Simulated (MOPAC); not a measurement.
**Frequency calculation of BF4 (charge −1)**

BF4, charge −1, SMILES F[B-](F)(F)F, computed with MNDO, closed shell (MOPAC 23.2.5).

The geometry was optimised with MNDO.

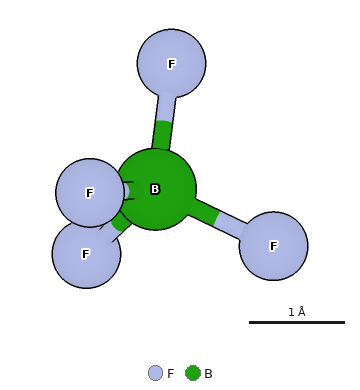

Fig. 1: The input geometry (ball-and-stick view, seen at a tilt). Bond lengths as drawn: B–F 1.39 Å.

### Input (bf4.mop)
```
CHARGE=-1 FORCE THERMO(200,600,200) MNDO AUX(PRECISION=9) THREADS=1
BF4 frequencies

F -0.056078 1 -0.044810 1 1.386019 1
B 0.001355 1 -0.001149 1 -0.002196 1
F 0.938924 1 -0.921538 1 -0.456306 1
F -1.246991 1 -0.313828 1 -0.527780 1
F 0.369510 1 1.275545 1 -0.410737 1
```

Hardware: 1 thread of Intel Xeon (Granite Rapids), 64 GiB of memory available, shared host.

Launched with:
```bash
mopac bf4.mop
```

### The program's output
```
MOPAC v23.2.5
MNDO CALCULATION RESULTS

 *  MNDO       - The MNDO Hamiltonian to be used
 *
 *
 *
 *                 CHARGE ON SYSTEM = -1
 *
 *
 *
 *  FORCE      - FORCE CALCULATION SPECIFIED
 *  THREADS=1  - MULTI-THREADING NOT USED
 *  AUX        - OUTPUT AUXILIARY INFORMATION
 *  THERMO     - THERMODYNAMIC QUANTITIES TO BE CALCULATED
CHARGE=-1 FORCE THERMO(200,600,200) MNDO AUX(PRECISION=9) THREADS=1
 BF4 frequencies

   ATOM   CHEMICAL          X               Y               Z
  NUMBER   SYMBOL      (ANGSTROMS)     (ANGSTROMS)     (ANGSTROMS)

     1       F         -0.05607800  *  -0.04481000  *   1.38601900  *
     2       B          0.00135500  *  -0.00114900  *  -0.00219600  *
     3       F          0.93892400  *  -0.92153800  *  -0.45630600  *
     4       F         -1.24699100  *  -0.31382800  *  -0.52778000  *
     5       F          0.36951000  *   1.27554500  *  -0.41073700  *

          CARTESIAN COORDINATES

    NO.       ATOM           X           Y           Z

     1         F         -0.0561     -0.0448      1.3860
     2         B          0.0014     -0.0011     -0.0022
     3         F          0.9389     -0.9215     -0.4563
     4         F         -1.2470     -0.3138     -0.5278
     5         F          0.3695      1.2755     -0.4107

           Empirical Formula: F4 B  =     5 atoms

      MOLECULAR POINT GROUP   :   Td

      RHF CALCULATION, NO. OF DOUBLY OCCUPIED LEVELS = 16

          HEAT OF FORMATION =    -396.075083 KCALS/MOLE

          CARTESIAN COORDINATE DERIVATIVES

   NUMBER  ATOM         X            Y            Z

     1       F      0.007672     0.005487    -0.011216
     2       B     -0.011577     0.006071    -0.004265
     3       F     -0.005302     0.003443     0.024299
     4       F      0.014631     0.009075    -0.002057
     5       F     -0.005425    -0.024076    -0.006761

 DIPOLE           X         Y         Z       TOTAL
 POINT-CHG.    -6.677     0.000    -0.000     6.677
 HYBRID         0.000     0.000    -0.000     0.000
 SUM           -6.677     0.000    -0.000     6.677

          GRADIENT NORM =   0.04461

          MOLECULAR WEIGHT =   86.80

          ROTATIONAL CONSTANTS IN CM(-1)

          A =    0.17220450   B =    0.17219863   C =    0.17218184

           PRINCIPAL MOMENTS OF INERTIA IN UNITS OF 10**(-40)*GRAM-CM**2

          A =      162.5553   B =      162.5608   C =      162.5767

          ORIENTATION OF MOLECULE IN FORCE CALCULATION

    NO.       ATOM         X         Y         Z

     1          F      -1.3901    0.0000   -0.0000
     2          B      -0.0000    0.0000   -0.0000
     3          F       0.4633    1.3106   -0.0000
     4          F       0.4635   -0.6552    1.1350
     5          F       0.4633   -0.6554   -1.1350

    FIRST DERIVATIVES WILL BE USED IN THE CALCULATION OF SECOND DERIVATIVES

          ESTIMATED TIME TO COMPLETE CALCULATION =        0.00 SECONDS

    FOR POINT-GROUP Td   THERE ARE  24 UNIQUE SYMMETRY FUNCTIONS.

 STEP:   1 TIME =     0.00 SECS, INTEGRAL =      0.00 TIME LEFT: 172800.00
 STEP:   2 TIME =     0.00 SECS, INTEGRAL =      0.00 TIME LEFT: 172800.00
 STEP:   3 TIME =     0.00 SECS, INTEGRAL =      0.00 TIME LEFT: 172800.00
 STEP:   4 TIME =     0.00 SECS, INTEGRAL =      0.00 TIME LEFT: 172800.00
 STEP:   5 TIME =     0.00 SECS, INTEGRAL =      0.01 TIME LEFT: 172799.99
 STEP:   6 TIME =     0.00 SECS, INTEGRAL =      0.01 TIME LEFT: 172799.99
 STEP:   7                       INTEGRAL =      0.01 TIME LEFT: 172799.99
 STEP:   8                       INTEGRAL =      0.01 TIME LEFT: 172799.99
 STEP:   9                       INTEGRAL =      0.01 TIME LEFT: 172799.99
 STEP:  10                       INTEGRAL =      0.01 TIME LEFT: 172799.99
 STEP:  11                       INTEGRAL =      0.01 TIME LEFT: 172799.99
 STEP:  12                       INTEGRAL =      0.01 TIME LEFT: 172799.99
 STEP:  13                       INTEGRAL =      0.01 TIME LEFT: 172799.99
 STEP:  14                       INTEGRAL =      0.01 TIME LEFT: 172799.99
 STEP:  15                       INTEGRAL =      0.01 TIME LEFT: 172799.99

(To convert to Hartree/Bohr^2, multiply by (10^(-21) x N x a0^2)/(4.184 x 627.51) =  0.0642)

           FORCE MATRIX IN MILLIDYNES/ANGSTROM

                  F  1       B  2       F  3       F  4       F  5
 ------------------------------------------------------------------
     F    1   9.179218
     B    2   6.703415  19.337321
     F    3   1.408273   6.702437   9.179218
     F    4   1.407803   6.702157   1.407803   9.179218
     F    5   1.408315   6.701808   1.408315   1.408315   9.179218

          HEAT OF FORMATION =    -396.075083 KCALS/MOLE

          ZERO POINT ENERGY      11.574 KCAL/MOL

           NORMAL COORDINATE ANALYSIS (Total motion = 1 Angstrom)

   Root No.       1         2         3         4         5         6         7         8

                 1 E       1 E       1 T2      1 T2      1 T2      1 A1      2 T2      2 T2

                 390.2     390.2     582.7     582.7     582.7    1038.4    1509.7    1509.7

           1   -0.0000    0.0000    0.1975    0.1516   -0.0427    0.2500   -0.0824   -0.1923
           2    0.2497   -0.0120   -0.1026    0.1340    0.0082    0.0000   -0.0135    0.0060
           3    0.0120    0.2497   -0.0277   -0.0108   -0.1671   -0.0000   -0.0021   -0.0027
           4    0.0000    0.0000    0.1574    0.1208   -0.0340   -0.0000    0.2198    0.5131
           5   -0.0000    0.0000    0.1220   -0.1593   -0.0098    0.0000    0.5216   -0.2320
           6    0.0000   -0.0000    0.0329    0.0128    0.1987    0.0000    0.0803    0.1026
           7   -0.2354    0.0113   -0.0154   -0.1784    0.0142   -0.0833   -0.0714   -0.0078
           8    0.0832   -0.0040    0.2284   -0.0833   -0.0325   -0.2357   -0.1994    0.0217
           9   -0.0120   -0.2497   -0.0277   -0.0108   -0.1671    0.0000   -0.0021   -0.0027
          10    0.1079   -0.2096   -0.1171   -0.0136    0.1373   -0.0833    0.0067   -0.0557
          11   -0.1734   -0.1362   -0.1242    0.0097   -0.1454    0.1178   -0.0311    0.0659
          12   -0.1442    0.0070    0.0097    0.2045    0.0991   -0.2041    0.0284   -0.1064
          13    0.1275    0.1982   -0.1547   -0.0283   -0.0894   -0.0833    0.0220   -0.0362
          14   -0.1595    0.1522   -0.0710    0.0303    0.1752    0.1179   -0.0527    0.0384
          15    0.1442   -0.0070    0.0270   -0.1903    0.1220    0.2041   -0.0699    0.0533

   Root No.       9

                 2 T2

                1509.7

           1    0.0476
           2    0.0009
           3   -0.0145
           4   -0.1269
           5   -0.0328
           6    0.5604
           7    0.0118
           8    0.0250
           9   -0.0145
          10   -0.0468
          11    0.0717
          12   -0.1372
          13    0.0596
          14   -0.0788
          15   -0.1525

           MASS-WEIGHTED COORDINATE ANALYSIS (NORMAL COORDINATES)

   Root No.       1         2         3         4         5         6         7         8

                 1 E       1 E       1 T2      1 T2      1 T2      1 A1      2 T2      2 T2

                 390.2     390.2     582.7     582.7     582.7    1038.4    1509.7    1509.7

           1   -0.0000    0.0000    0.4629    0.3485   -0.1003    0.5000   -0.1670   -0.3849
           2    0.4996   -0.0209   -0.2340    0.3164    0.0191    0.0000   -0.0272    0.0122
           3    0.0209    0.4996   -0.0653   -0.0249   -0.3878   -0.0000   -0.0041   -0.0054
           4    0.0000    0.0000    0.2783    0.2095   -0.0603   -0.0000    0.3361    0.7745
           5   -0.0000    0.0000    0.2099   -0.2839   -0.0172    0.0000    0.7893   -0.3541
           6    0.0000   -0.0000    0.0586    0.0223    0.3479    0.0000    0.1210    0.1587
           7   -0.4710    0.0197   -0.0410   -0.4167    0.0336   -0.1667   -0.1435   -0.0150
           8    0.1665   -0.0070    0.5274   -0.2017   -0.0760   -0.4714   -0.4005    0.0452
           9   -0.0209   -0.4996   -0.0654   -0.0248   -0.3878    0.0000   -0.0041   -0.0055
          10    0.2184   -0.4177   -0.2716   -0.0280    0.3192   -0.1667    0.0133   -0.1122
          11   -0.3451   -0.2745   -0.2886    0.0260   -0.3371    0.2357   -0.0623    0.1331
          12   -0.2884    0.0121    0.0292    0.4784    0.2294   -0.4083    0.0567   -0.2150
          13    0.2526    0.3980   -0.3603   -0.0618   -0.2069   -0.1667    0.0438   -0.0722
          14   -0.3209    0.3024   -0.1632    0.0735    0.4069    0.2357   -0.1054    0.0766
          15    0.2884   -0.0121    0.0573   -0.4455    0.2837    0.4082   -0.1397    0.1061

   Root No.       9

                 2 T2

                1509.7

           1    0.0965
           2    0.0016
           3   -0.0290
           4   -0.1941
           5   -0.0466
           6    0.8430
           7    0.0234
           8    0.0490
           9   -0.0290
          10   -0.0929
          11    0.1423
          12   -0.2728
          13    0.1194
          14   -0.1578
          15   -0.3051

          DESCRIPTION OF VIBRATIONS

 VIBRATION          2    1E          ATOM PAIR     ENERGY CONTRIBUTION    RADIAL
 FREQUENCY           390.23         B 2 -- F 5         +25.0% ( 39.0%)      0.0%
 TRANSITION DIPOLE   0.0000         F 1 -- B 2         +25.0% ( 39.0%)      0.0%
 TRAVEL (Ang.)       0.1907         B 2 -- F 3         +25.0% ( 39.0%)      0.0%
 REDUCED MASS        4.7496         B 2 -- F 4         +25.0% ( 39.0%)      0.0%
 EFFECTIVE MASS     18.9984
 FORCE CONSTANT      0.4261

 VIBRATION          5    1T2         ATOM PAIR     ENERGY CONTRIBUTION    RADIAL
 FREQUENCY           582.65         B 2 -- F 3         +28.0% ( 87.9%)      0.1%
 TRANSITION DIPOLE   1.5697         F 1 -- B 2         +27.9% ( 87.6%)      0.3%
 TRAVEL (Ang.)       0.1684         B 2 -- F 4         +22.6% ( 78.8%)     12.5%
 REDUCED MASS        4.0811         B 2 -- F 5         +21.5% ( 77.0%)     18.8%
 EFFECTIVE MASS     18.5719
 FORCE CONSTANT      0.8163

 VIBRATION          6    1A1         ATOM PAIR     ENERGY CONTRIBUTION    RADIAL
 FREQUENCY          1038.39         B 2 -- F 3         +25.0% ( 43.3%)    100.0%
 TRANSITION DIPOLE   0.0000         F 1 -- B 2         +25.0% ( 43.3%)    100.0%
 TRAVEL (Ang.)       0.1169         B 2 -- F 4         +25.0% ( 43.3%)    100.0%
 REDUCED MASS        4.7496         B 2 -- F 5         +25.0% ( 43.3%)    100.0%
 EFFECTIVE MASS     18.9984
 FORCE CONSTANT      3.0173

 VIBRATION          9    2T2         ATOM PAIR     ENERGY CONTRIBUTION    RADIAL
 FREQUENCY          1509.71         B 2 -- F 5         +29.4% ( 89.8%)     83.8%
 TRANSITION DIPOLE   5.0716         B 2 -- F 4         +27.6% ( 87.0%)     72.3%
 TRAVEL (Ang.)       0.0821         F 1 -- B 2         +21.7% ( 77.2%)     10.0%
 REDUCED MASS        6.6263         B 2 -- F 3         +21.3% ( 76.5%)      3.2%
 EFFECTIVE MASS     12.6541
 FORCE CONSTANT      8.8983

      SYMMETRY NUMBER FOR POINT-GROUP Td  = 12

          SYSTEM IS A GROUND STATE

 BF4 frequencies

          MOLECULE IS NOT LINEAR

          THERE ARE  9 GENUINE VIBRATIONS IN THIS SYSTEM
          THIS THERMODYNAMICS CALCULATION IS LIMITED TO
          MOLECULES WHICH HAVE NO INTERNAL ROTATIONS

                    CALCULATED THERMODYNAMIC PROPERTIES
                                          *
   TEMP. (K)   PARTITION FUNCTION   H.O.F.    ENTHALPY  HEAT CAPACITY ENTROPY
                                   KCAL/MOL   CAL/MOLE    CAL/K/MOL  CAL/K/MOL

 298.00  VIB.     0.1689D+01                   747.7019     6.7390     3.5505
         ROT.     0.6162D+04                   888.2803     2.9808    20.3213
         INT.     0.1041D+05                  1635.9822     9.7199    23.8719
         TRA.     0.7819D+27                  1480.4672     4.9680    39.2939
         TOT.                     -396.075    3116.4494    14.6879    63.1658

 200.00  VIB.     0.1186D+01                   222.0479     3.8514     1.4498
         ROT.     0.3388D+04                   596.1613     2.9808    19.1327
         INT.     0.4019D+04                   818.2091     6.8322    20.5825
         TRA.     0.4299D+27                   993.6021     4.9680    37.3128
         TOT.                     -397.380    1811.8113    11.8002    57.8953

 400.00  VIB.     0.2705D+01                  1557.2285     9.0396     5.8702
         ROT.     0.9582D+04                  1192.3226     2.9808    21.1988
         INT.     0.2592D+05                  2749.5511    12.0204    27.0690
         TRA.     0.1216D+28                  1987.2043     4.9680    40.7564
         TOT.                     -394.455    4736.7553    16.9884    67.8254

 600.00  VIB.     0.7511D+01                  3707.0496    12.1997    10.1853
         ROT.     0.1760D+05                  1788.4838     2.9808    22.4074
         INT.     0.1322D+06                  5495.5335    15.1805    32.5927
         TRA.     0.2234D+28                  2980.8064     4.9680    42.7707
         TOT.                     -390.715    8476.3398    20.1485    75.3634

   *: NOTE: HEATS OF FORMATION ARE RELATIVE TO THE
            ELEMENTS IN THEIR STANDARD STATE AT 298K
              (=  Standard Enthalpy of Formation).

            Hvib:  Zero-point energy is not included.
                   frequencies of less than zero cm-1 are not included.
            Hrot = (3/2)RT
            Htra = (3/2)RT + pV = (5/2)RT

            Heat capacity is Cp, not Cv

           FORCE CONSTANT IN CARTESIAN COORDINATES (Millidynes/A)

    ATOM   CHEMICAL       X               Y               Z
   NUMBER   SYMBOL  FORCE CONSTANT  FORCE CONSTANT  FORCE CONSTANT

      1       F        9.059636        1.038423        1.038423
      2       B       11.165219       11.165219       11.165219
      3       F        1.929606        8.168453        1.038424
      4       F        1.930018        2.820157        6.386307
      5       F        1.929383        2.821610        6.385489

 *                    *
 * JOB ENDED NORMALLY *
 *                    *

 TOTAL JOB TIME:             0.03 SECONDS

 == MOPAC DONE ==
```

### Key numbers

```csv
quantity,value
outcome,converged
heat of formation,−396.08 kcal/mol
basis functions,20
zero-point energy,0.018444 hartree
"wavenumbers, lowest and highest",390 and 1510 cm⁻¹
peak memory,0.084 GiB
```

### Notes

MOPAC's energies along a path are heats of formation.
